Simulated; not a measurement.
# Which axis? Three views of In₂O

In₂O in the orthorhombic space group Cmmm, a = 5.517 Å, b = 8.435 Å and c = 3.145 Å. The picture shows the structure after relaxing cell and atoms with PBE with D4 dispersion.

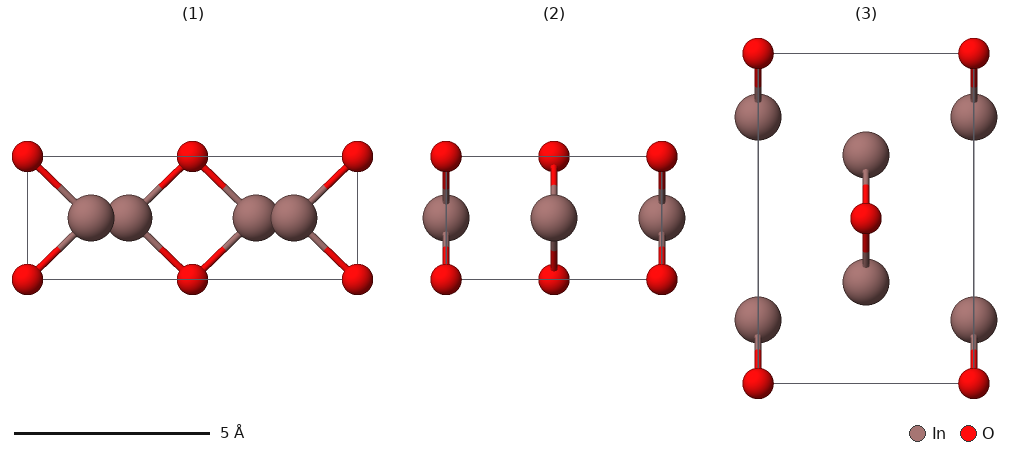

**Panel (1) looks down which axis?** Down a: its outline is spanned by b and c (8.43 by 3.14 Å), which the scale bar confirms.

**Panel (2) looks down which axis?** Down b: its outline is spanned by a and c (5.52 by 3.14 Å), which the scale bar confirms.

**Panel (3) looks down which axis?** Down c: its outline is spanned by a and b (5.52 by 8.43 Å), which the scale bar confirms.

Atoms that lie behind one another merge in such a view: the 16 balls drawn show at 10 places down a, 9 places down b and 11 places down c.

This arrangement was built for the calculation; it isn't taken from a measured crystal.

Measured cost: 67 s on 8 threads of Intel Xeon Platinum 8488C (Sapphire Rapids), shared host (cell relaxation, PBE+D4, In2O, 6 atoms, k-mesh 8×8×6, cutoff 420 eV).
